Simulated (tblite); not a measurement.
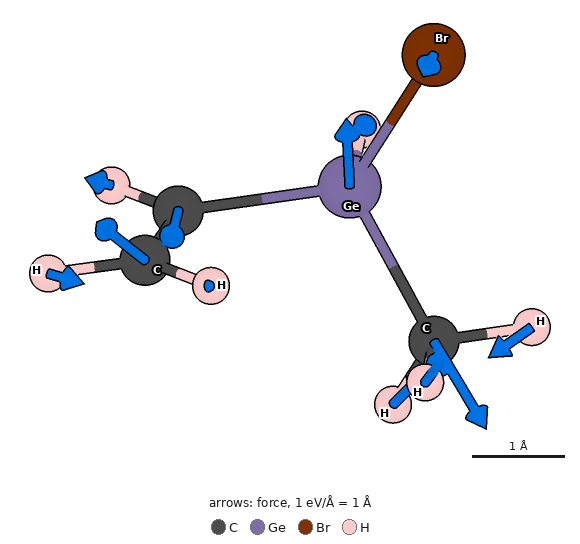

Starting geometry of C$_{3}$H$_{7}$BrGe with the computed forces as blue arrows. Style: ball-and-stick. Shown at a tilt.

All numbers below come from tblite 0.8.0, GFN2-xTB geometry optimisation, gas phase. 

**Is this structure relaxed? If not, where do the atoms go?**

It isn't relaxed: the largest force vector, on a C atom, is 1.28 eV/Å. The final displacements have little in common with the starting forces (cosine between the two patterns 0.09). The largest move after the best rigid fit is that of an H atom, 1.28 Å. By element the largest moves are H 1.28 Å, Br 0.57 Å, C 0.53 Å, Ge 0.19 Å. Among the contacts that change: C–Ge 1.929 → 1.981 Å, Br–Ge 2.332 → 2.292 Å, C–H 1.124 → 1.088 Å, C–Ge 1.935 → 1.965 Å. Among the angles between lasting bonds that change: Br–Ge–H 109.7° → 104.3°, C–C–Ge 119.6° → 124.7°, C–Ge–C 109.8° → 114.6°. Among other motions, groups turn about C–Ge by about 55°. Over 120 geometry steps the energy falls by 17.4 kJ/mol.

The GFN2-xTB geometry optimisation behind this (12 atoms in its input) needed 1.1 s of wall time on one thread of Arm Neoverse N1, with a peak memory of 0.18 GiB. The host was shared, so the time is rough.
